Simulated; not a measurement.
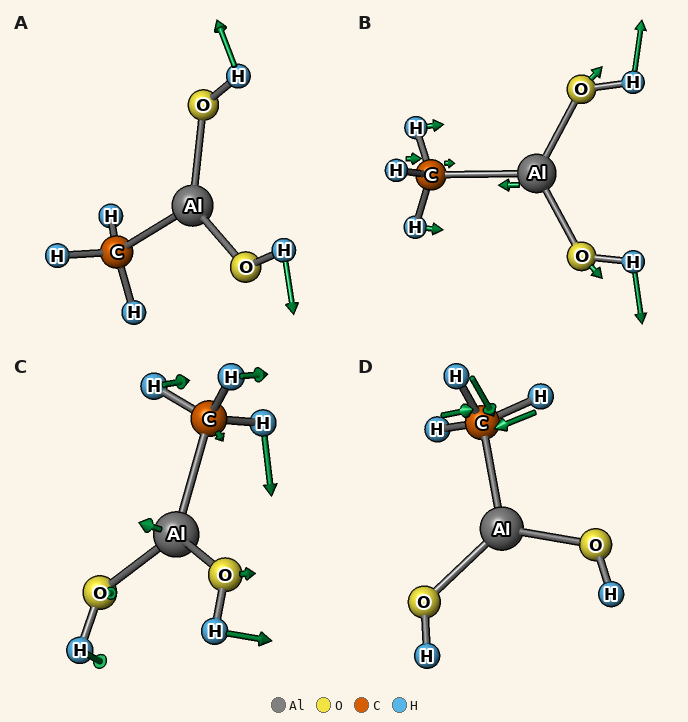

4 normal modes of one molecule or complex, as arrows. Harmonic vibrations computed with RKS PBE0-D4/def2-TZVP at a stationary point of the same level.

Match the panels to the wavenumbers 235 cm⁻¹, 630 cm⁻¹, 849 cm⁻¹, 3049 cm⁻¹.

A: 630 cm⁻¹, Al–O–H bending
B: 849 cm⁻¹
C: 235 cm⁻¹
D: 3049 cm⁻¹, in-phase stretching of 3 C–H bonds

Time and hardware: the PBE0-D4/def2-TZVP vibrational analysis behind this (9 atoms in its input) took 31 s of wall time on 8 threads of Intel Xeon at 2.6 GHz. The host was shared with other jobs. The program was a development build.
